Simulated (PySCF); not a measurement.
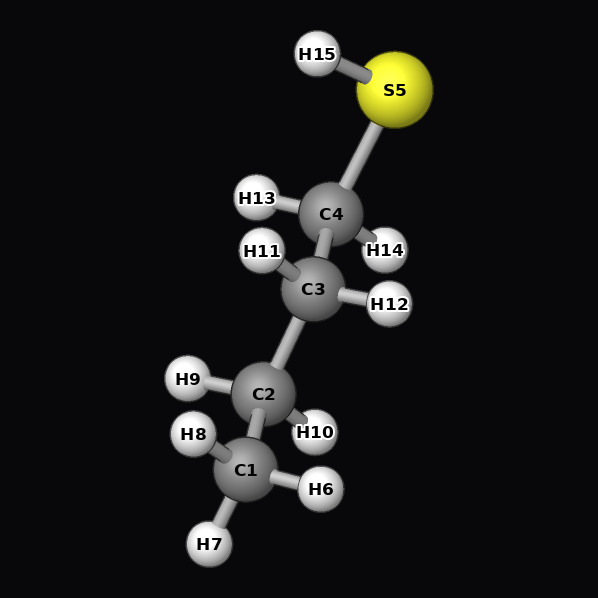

The geometry was computed by an optimisation with PBE0-D3(BJ)/def2-TZVP. No frequency run is at hand to confirm it as a minimum. Properties computed with GIAO ωB97X-D/pcSseg-2 NMR shielding, non-relativistic, IEF-PCM chloroform (PySCF 2.14.0). Principal shieldings σ11 ≤ σ22 ≤ σ33, span Ω = σ33 − σ11, skew κ = 3(σiso − σ22)/Ω.

Give the shielding tensors of the S atoms.

```json
{"atom": "S5", "σ11": "436.3", "σ22": "501.7", "σ33": "810.5", "σiso": "582.8", "Ω": "374.2", "κ": "0.65"}
```

Shieldings and span in ppm.

Cost: the wB97X-D/pcSseg-2 NMR shielding run behind this (15 atoms in its input) needed 59 s on one thread of Arm Neoverse V1, with a peak memory of 1.6 GiB. The host was shared with other jobs, which can slow a run.
